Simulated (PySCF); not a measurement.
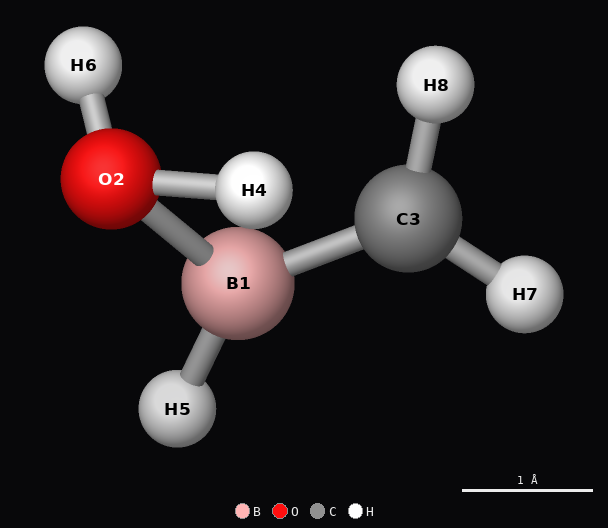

The view is orthographic, and the bar gives the scale. The computed structure is the end point of a PBE0-D4/def2-TZVP saddle-point search.

Reconstruct the coordinates (Å) as seen: x to the right, y up, z towards the viewer, origin at the mean of the atomic positions.

```xyz
8
CH5BO
B   -0.32  -0.53  -0.42
O   -1.30   0.28   0.50
C    1.00  -0.02  -0.11
H   -0.19   0.20   0.90
H   -0.79  -1.49  -0.93
H   -1.51   1.16   0.16
H    1.90  -0.61  -0.26
H    1.21   1.01   0.16
```

Timing: a run of the calculation behind this (8 atoms in its input) took 32 s of wall time on 4 threads of Arm Neoverse V2. The host was shared with other jobs, which can slow a run.
